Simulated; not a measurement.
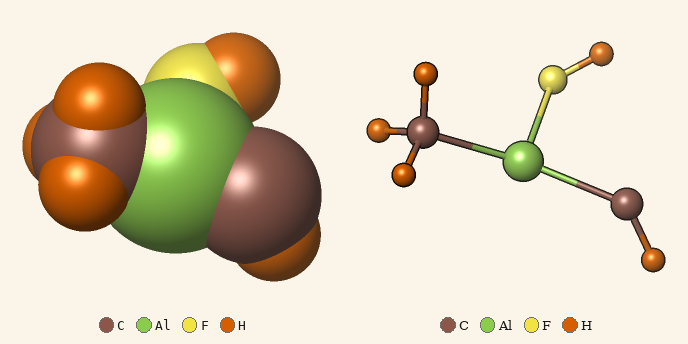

(Drawn from a calculation with the program.)

The same structure drawn twice, from different directions.

The species has charge +1 and is a spin singlet.

Q: Which formula does it have?

A: C₂H₅AlF⁺, 9 atoms: 2 carbon, 5 hydrogen, 1 aluminium and 1 fluorine.

Q: How many bonds of each kind are drawn?

A: 4 C–H, 2 C–Al, 1 F–H, 1 Al–F. Sticks follow a distance rule.

The PBE0-D4/def2-TZVP run behind this (9 atoms in its input) took 50 s on 2 threads of Arm Neoverse V2. The host was shared with other jobs. The program was a development build.
